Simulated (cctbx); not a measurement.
# Bonding in the diffraction of CaPb₃

CaPb₃ (space group Pm3̄m, No. 221), a = 4.980 Å. Static structure factors of the conventional cell, from a PBE density from GPAW (a 450 eV cutoff and 5 × 5 × 5 k-points), are set against those of free spherical atoms at the same places. The cell and the atoms were relaxed with PBE first. The right panel gives the relative changes of the structure factors for X-rays and for electrons, without the weakest reflections.

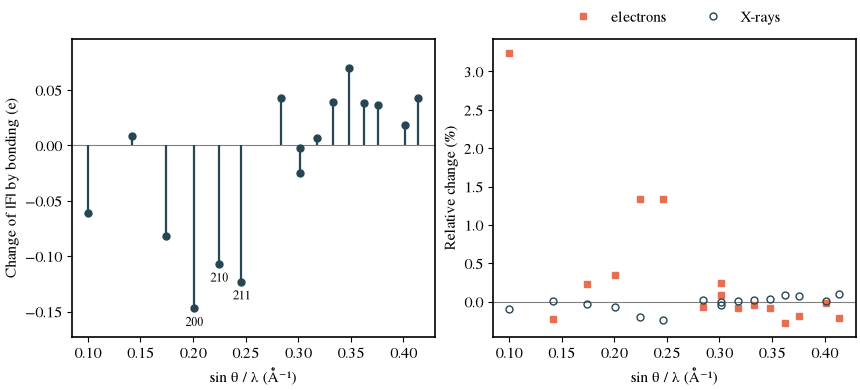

Among the reflections shown the largest change is on 200: |F| goes from 222.60 to 222.45 e, a change of −0.1 %. Electrons feel the nuclei and the electrons together, and at low angles the two nearly cancel, so the same change of density weighs more: for electrons the structure factor of 100 changes by 3.2 %, for X-rays by −0.1 %.

The structure is taken as given: this run doesn't tell whether it is the form that the compound takes at room conditions.

Unless a measurement is named, the values are calculated.

Measured cost of this study's runs, whether or not they are used above (CaPb3), on shared hosts:

| program | run | level | atoms | k-mesh | cutoff | hardware | wall time |
| --- | --- | --- | --- | --- | --- | --- | --- |
| GPAW | SCF and density | PBE | 4 | 5×5×5 | 450 eV | 4 MPI ranks of Arm Neoverse N1 | 14 s |
| cctbx | structure factors | – | – | – | – | 1 thread of Arm Neoverse N1 | 0.41 s |

Each time is that of one step. Some steps read the files of earlier runs, which need not all be listed here.
